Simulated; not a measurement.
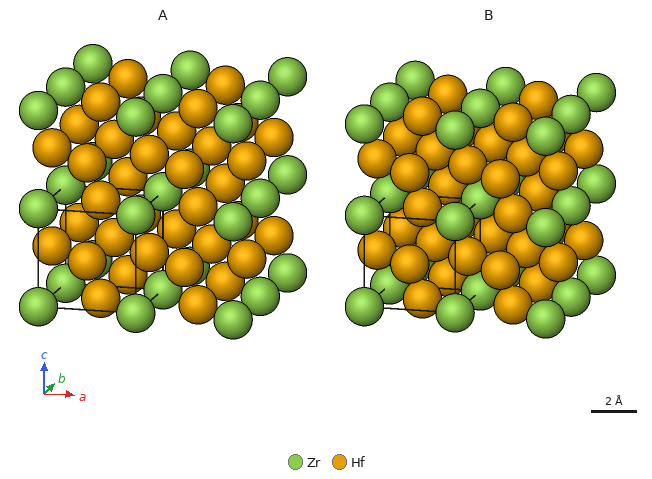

Two geometries of solid Hf$_{3}$Zr (built on the Cu3Au (L1_2)_221 type) (coarse preliminary run), drawn at one scale. One is the start of a relaxation, the other its converged end. The picture is a spheres-only view of the cell of the calculation, repeated 2 × 2 × 2 with one cell outlined, seen slightly off an axis.

Level of theory: DFT PBE, scalar-relativistic, plane waves, PAW. (plane-wave cutoff 420 eV; k-point mesh 4 × 4 × 4; occupations gaussian; smearing width 0.1 eV; no spin polarisation; cell and atoms relaxed; force threshold 0.04 eV/Å; at most 70 steps)

Question: Which geometry has the lower energy?

Answer: Structure A is the relaxed one. Case: Cu3Au (L1_2) type (Pm-3m, No. 221). No atom moves by more than 0.005 Å relative to the cell. Cell: a = b = c 4.184 → 4.493 Å (+7.4 %). Volume +23.8 %. Some distances before and after: Hf–Zr 2.958 → 3.177 Å, Hf–Hf 2.958 → 3.177 Å. The space group stays Pm-3m (No. 221). The energy falls by 364 meV per atom in 3 accepted moves (4 points after the start). All forces vanish by symmetry, so only the cell relaxes. Pressure: 31.52 GPa at the start and 0.22 GPa at the end. The SCF was repeated once at an unchanged geometry on a basis and grid sized afresh for the cell, which shifted the energy by 1.5 meV per atom at most.

Limits of the set-up: the k-point mesh is coarse for a cell with partly filled bands.

The PBE cell relaxation behind this (4 atoms in its input) took 17 s (wall time) on one thread of Arm Neoverse V1, with a peak memory of 0.38 GiB. The command was `dft run input.yaml --threads 1 --pin off --max-ram 2560MiB --backend cpu --events-out ev --progress --plain --runs-dir out`. The host was shared with other jobs. The program was a development build.
